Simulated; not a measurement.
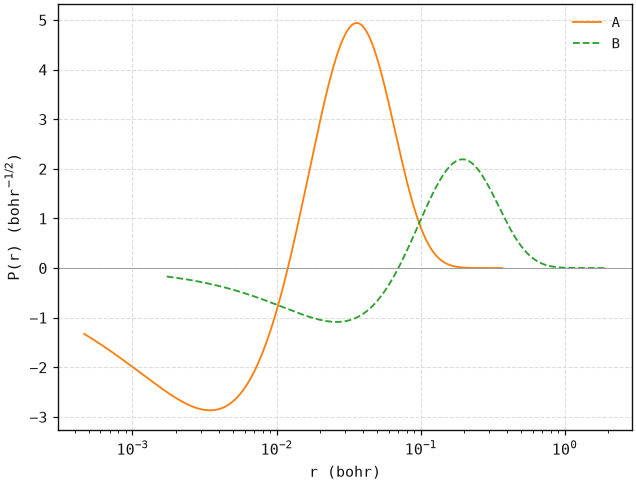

Two nuclei with the same 13 electrons, [Ne] 3s2 3p1 (high spin), were computed: Cu¹⁶⁺; Mt⁹⁶⁺. Level of theory: scalar-relativistic Kohn-Sham, r2SCAN, spin-polarised, spherical densities, finite nucleus. Computed with the in-house radial solver.

The plot shows P(r) = r R(r) of the 2s up orbital in both runs (large components where relativistic).

Q: Which curve belongs to which run?

Answer: A is Mt⁹⁶⁺ (⟨r⟩ = 0.0429 bohr, eigenvalue −46.14 keV); B is Cu¹⁶⁺ (⟨r⟩ = 0.232 bohr, eigenvalue −1638 eV). The larger nuclear charge pulls the orbital in.

Cost: two timed runs behind this took 0.11 s of wall time each, on one thread (processor not recorded).
